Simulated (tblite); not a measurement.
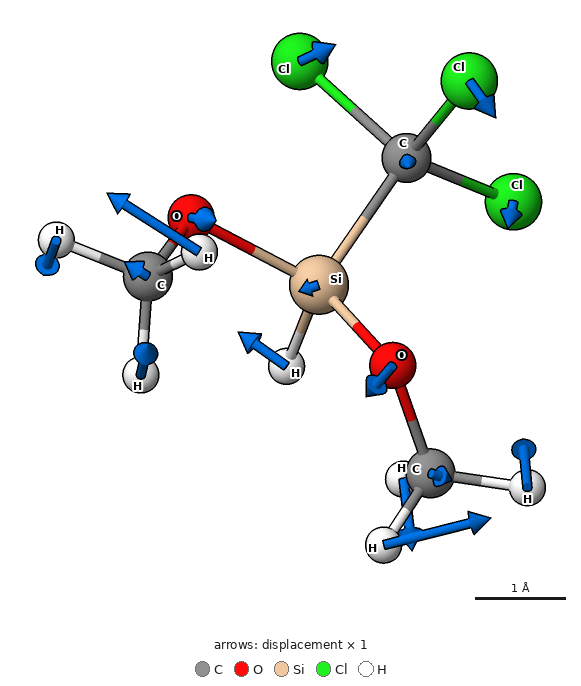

This is a relaxation of C$_{3}$H$_{7}$Cl$_{3}$O$_{2}$Si. The starting structure is drawn; blue arrows show the displacements, at their true length. The two geometries are superimposed by the best rigid fit.

The picture is a ball-and-stick view, seen at a tilt.

All numbers below come from tblite 0.8.0, GFN2-xTB geometry optimisation, gas phase. 

Q: Describe the change and its energy.

A: The largest move after the best rigid fit is that of an H atom, 1.26 Å. By element the largest moves are H 1.26 Å, O 0.61 Å, Cl 0.54 Å, C 0.34 Å, Si 0.25 Å. Near-neighbour distances that change, for instance: O–Si 1.731 → 1.599 Å, O–Si 1.684 → 1.608 Å, C–Si 1.865 → 1.938 Å, C–H 1.116 → 1.090 Å. Bond angles that change, for instance: C–O–Si 108.9° → 133.0°, Si–O–C 112.0° → 130.1°, Si–C–Cl 105.7° → 112.3°. Among other motions, groups turn about C–O by about 90°, C–O by about 80°, O–Si by about 40°. The energy falls by 1.082 eV in 177 geometry steps. The run took 2.1 s on 1 thread of Arm Neoverse V1, on a shared host.
